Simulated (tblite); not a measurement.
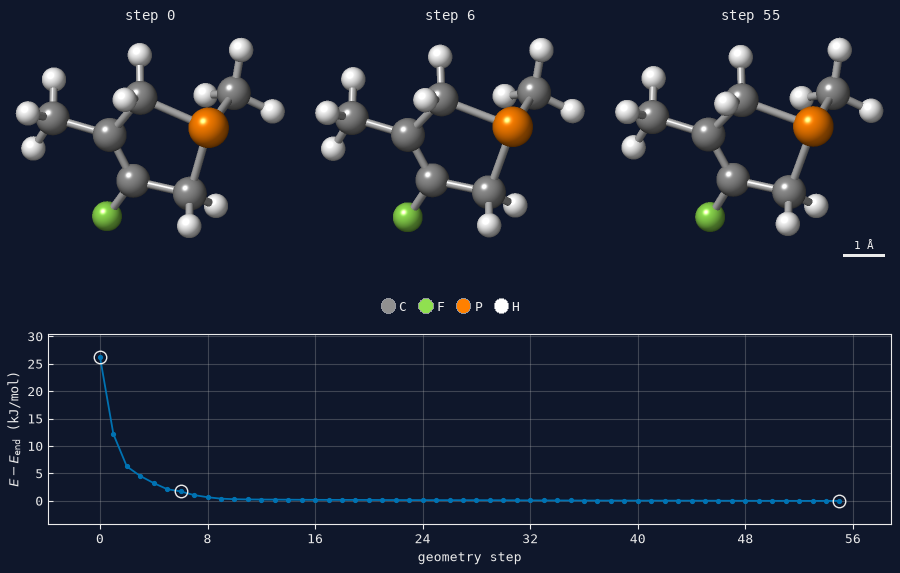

Frames of a relaxation of C6H10FP, marked on the history of the run. The picture is a ball-and-stick view, seen face on.

Theory: GFN2-xTB geometry optimisation, gas phase (tblite 0.8.0). 

**What happens along the run?**

The largest move after the best rigid fit is that of the P atom, 0.14 Å. By element the largest moves are P 0.14 Å, H 0.13 Å, F 0.08 Å, C 0.07 Å. Among the contacts that change: C–P 1.823 → 1.870 Å, C–P 1.835 → 1.853 Å, C–H 1.106 → 1.093 Å, C–C 1.505 → 1.492 Å. Among the angles between lasting bonds that change: C–P–C 98.8° → 90.8°, C–C–P 99.7° → 107.0°, C–C–P 99.5° → 104.6°. Over 55 geometry steps the energy falls by 26.3 kJ/mol. From step 0 to 6: the P atom moves most (0.12 Å), energy −24.6 kJ/mol. From step 6 to 55: an H atom moves most (0.10 Å), energy −1.73 kJ/mol.

The GFN2-xTB geometry optimisation behind this (18 atoms in its input) took 0.29 s of wall time on one thread of Arm Neoverse V2, with a peak memory of 0.18 GiB. The host was shared, so the time is rough.
